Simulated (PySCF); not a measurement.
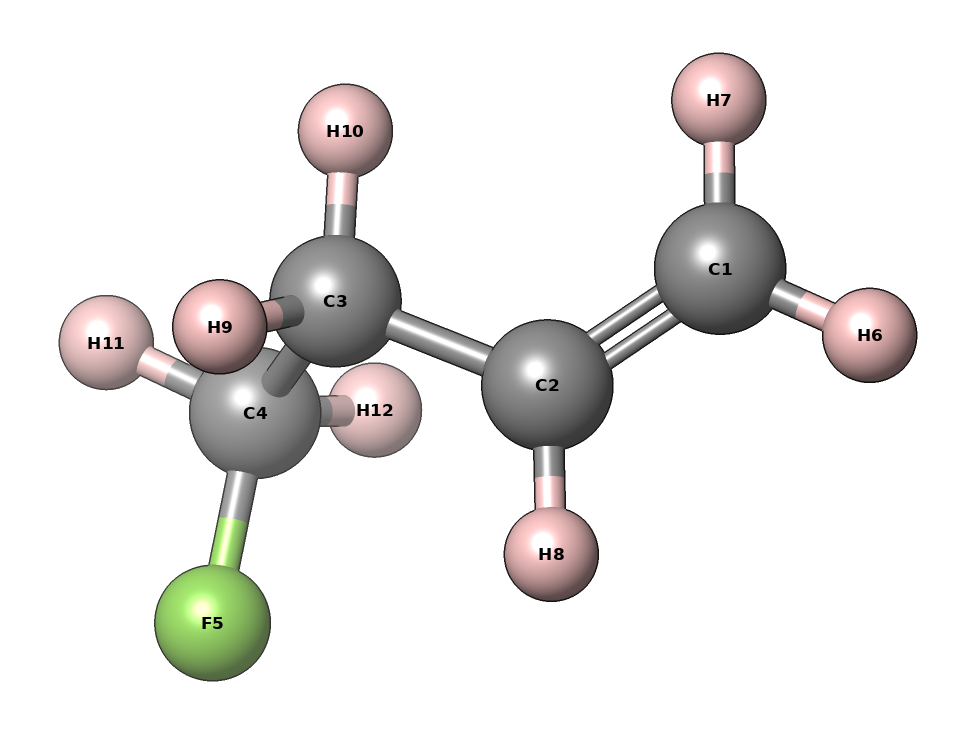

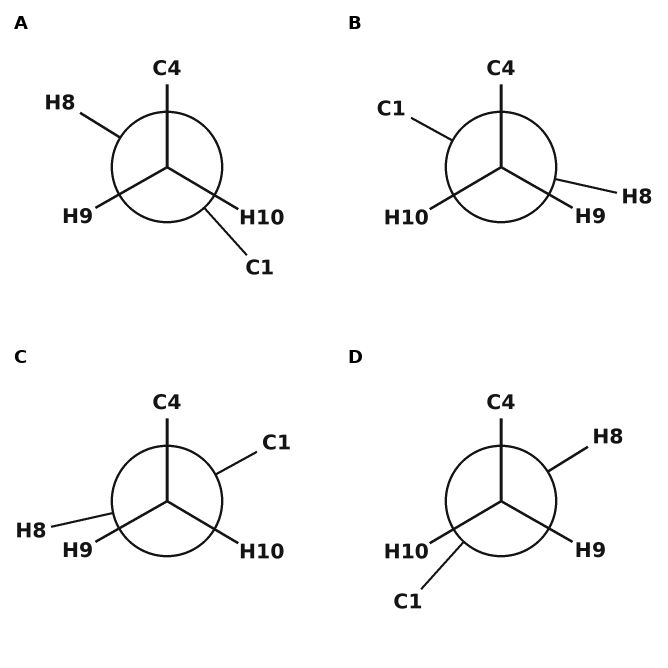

Atoms fade into the background with distance from the viewer. Bonds that would overlap in a projection are set slightly apart. Geometry: an end point of a reaction path computed with GFN2-xTB.

Question: Which Newman projection shows the view along C3–C2, with C3 in front?

Answer: A. The torsion angle C4–C3–C2–C1 is 121°, anticlinal.

Run time: the PBE0/pcSseg-1 NMR shielding run behind this (12 atoms in its input) took 7.1 s on one thread of Intel Xeon Platinum 8488C, with a peak memory of 0.55 GiB. The host was shared with other jobs.
